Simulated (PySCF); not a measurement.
# One shape, several levels: Si2H6O (SMILES O[SiH2][SiH3])

We compute a comparison of 6 runs (HF/3-21G, B3LYP/6-31G*, PBE/def2-SVP, PBE0/def2-SVP, wB97X/def2-TZVP) of Si2H6O. 

The results are computed with PySCF 2.14.0.

**1. The molecule**

Si2H6O has 9 atoms, charge 0, and is taken as a singlet. As SMILES, `O[SiH2][SiH3]`. Geometry: relaxed at PBE0-D4/def2-TZVP. This is one conformer, not always the lowest.

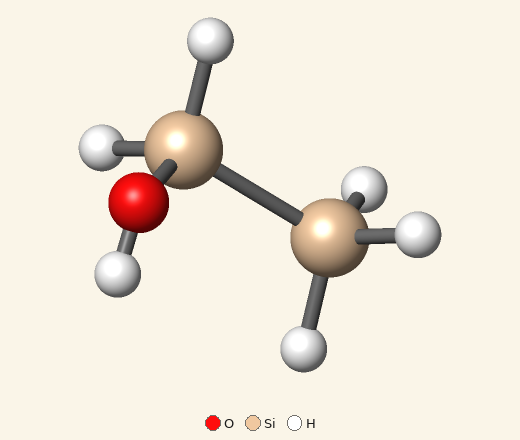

The structure, seen from a chosen angle (oxygen red, silicon light orange, hydrogen white).

**2. Energy and forces at HF/3-21G (run 1)**

The input, job.py:

```python
from pyscf import gto

system = gto.M(
    atom='''
O   -1.609000   1.039900  -0.762000
Si   0.004800   0.933100  -0.415900
Si   0.544200  -1.038400   0.738600
H   -1.996600   0.341400  -1.290800
H    0.830600   0.994500  -1.657800
H    0.311400   2.125200   0.413000
H    2.012900  -1.104800   0.974500
H    0.146200  -2.228200  -0.066200
H   -0.156000  -1.109100   2.049500
''',
    verbose=4,
    max_memory=1860,
    charge=0,
    basis='3-21g',
)

hf = system.RHF()
hf.conv_tol = 1e-10
hf.kernel()
if not hf.converged:
    hf = hf.newton().run(hf.mo_coeff, hf.mo_occ)

energy = hf.e_tot
print(f'total energy: {energy:.8f} hartree')
grad = hf.nuc_grad_method().kernel()
dip = hf.dip_moment()
pop, q = hf.mulliken_pop()
```

Started as:

```sh
$ OMP_NUM_THREADS=1 python job.py
```

What it wrote:

```text
PySCF version 2.14.0

[... 61 lines left out ...]
converged SCF energy = -652.728527969231
total energy: -652.72852797 hartree
[... 11 lines left out ...]
Dipole moment(X, Y, Z, Debye):  0.32949, -1.29555, -0.85652
[... 57 lines left out ...]
charge of    8H =     -0.14858
```

It took 2.9 s on 1 thread of Intel Xeon at 2.50GHz (Skylake/Cascade Lake), shared host; peak memory 0.12 GiB.

**3. Energy and forces at B3LYP/6-31G(d) (spherical functions) (run 2)**

The input, input.py:

```python
from pyscf import gto, dft

mol = gto.M(
    atom=[
    ('O', (-1.609000, 1.039900, -0.762000)),
    ('Si', (0.004800, 0.933100, -0.415900)),
    ('Si', (0.544200, -1.038400, 0.738600)),
    ('H', (-1.996600, 0.341400, -1.290800)),
    ('H', (0.830600, 0.994500, -1.657800)),
    ('H', (0.311400, 2.125200, 0.413000)),
    ('H', (2.012900, -1.104800, 0.974500)),
    ('H', (0.146200, -2.228200, -0.066200)),
    ('H', (-0.156000, -1.109100, 2.049500)),
],
    max_memory=1860,
    verbose=4,
    basis='6-31g*',
)

mf = dft.RKS(mol, xc='b3lyp')
mf.conv_tol = 1e-10
mf.grids.level = 5
mf.kernel()
if not mf.converged:
    mf = mf.newton().run(mf.mo_coeff, mf.mo_occ)

etot = mf.e_tot
print(f'total energy: {etot:.8f} hartree')
grad = mf.nuc_grad_method().kernel()
mf.analyze()
```

Started as:

```sh
$ OMP_NUM_THREADS=1 python input.py
```

What it wrote:

```text
PySCF version 2.14.0

[... 101 lines left out ...]
MO #2   energy= -66.1019469808133  occ= 2
[... 11 lines left out ...]
MO #14  energy= -0.534804745589853 occ= 2
[... 11 lines left out ...]
MO #26  energy= 0.0980371738397583 occ= 0
[... 11 lines left out ...]
MO #38  energy= 0.52345795073678   occ= 0
[... 11 lines left out ...]
MO #50  energy= 1.02525792181637   occ= 0
[... 11 lines left out ...]
MO #62  energy= 2.57966411076725   occ= 0
[... 74 lines left out ...]
Dipole moment(X, Y, Z, Debye): -0.06742, -0.98226, -0.80993
```

Wall time 38 s (1 thread of Intel Xeon at 2.50GHz (Skylake/Cascade Lake), shared host); peak memory 0.62 GiB.

Runs 3 to 5 aren't shown in full; the table further down has their settings and results.

**4. Energy and forces at wB97X/def2-TZVP (run 6)**

The input, job.py:

```python
# O[SiH2][SiH3]
from pyscf import gto, dft

mol = gto.Mole()
mol.atom = '''
O   -1.609000   1.039900  -0.762000
Si   0.004800   0.933100  -0.415900
Si   0.544200  -1.038400   0.738600
H   -1.996600   0.341400  -1.290800
H    0.830600   0.994500  -1.657800
H    0.311400   2.125200   0.413000
H    2.012900  -1.104800   0.974500
H    0.146200  -2.228200  -0.066200
H   -0.156000  -1.109100   2.049500
'''
mol.charge = 0
mol.verbose = 4
mol.max_memory = 1860
mol.basis = 'def2-tzvp'
mol.build()

mf = dft.RKS(mol)
mf.xc = 'wb97x'
mf.conv_tol = 1e-10
mf.grids.level = 5
mf.kernel()
if not mf.converged:
    mf = mf.newton().run(mf.mo_coeff, mf.mo_occ)

e_final = mf.e_tot
print(f'total energy: {e_final:.8f} hartree')
grad = mf.nuc_grad_method().kernel()
dip = mf.dip_moment()
pop, q = mf.mulliken_pop()
```

Started as:

```sh
$ OMP_NUM_THREADS=1 python job.py
```

What it wrote:

```text
PySCF version 2.14.0

[... 76 lines left out ...]
converged SCF energy = -657.870630785326
total energy: -657.87063079 hartree
[... 12 lines left out ...]
Dipole moment(X, Y, Z, Debye): -0.05637, -1.00615, -0.72719
[... 151 lines left out ...]
charge of    8H =     -0.02607
```

Run time: 3.5 min. Hardware: 1 thread of Intel Xeon at 2.50GHz (Skylake/Cascade Lake), shared host; peak memory 1.6 GiB.

**5. All runs side by side**

```tsv
run	level	integration grid	Cartesian functions	energy (Eh)	dipole moment (D)	HOMO energy (eV)	LUMO energy (eV)	wall time
1	HF/3-21G	–	no	-652.728528	1.59	-10.61	3.32	2.9 s
2	B3LYP/6-31G* (spherical functions)	5	no	-657.835132	1.27	-7.47	-0.27	38 s
3	B3LYP/6-31G* (Cartesian functions)	5	yes	-657.839955	1.27	-7.48	-0.30	33 s
4	PBE/def2-SVP	5	no	-657.195730	1.20	-6.48	-0.95	44 s
5	PBE0/def2-SVP	5	no	-657.262118	1.23	-7.80	-0.11	44 s
6	wB97X/def2-TZVP	5	no	-657.870631	1.24	-10.16	1.57	3.5 min
```

**6. What came out**

| quantity | value |
| --- | --- |
| run 6: total energy | -657.87063 Eh |
| run 6: dipole moment | 1.24 D |
| run 6: HOMO energy | -10.16 eV |
| run 6: LUMO energy | 1.57 eV |
| run 6: HOMO–LUMO gap | 11.74 eV |
| run 6: largest force on an atom | 0.136 eV/Å |

**Reading.** The dipole moment (its size) runs from 1.20 D (PBE/def2-SVP) to 1.59 D (HF/3-21G). The two ends differ in method and basis. The HOMO–LUMO gap runs from 5.53 eV (PBE/def2-SVP) to 13.93 eV (HF/3-21G). Totals of different functionals can't be ranked against each other. All runs together took 6.2 min, the longest 3.5 min.
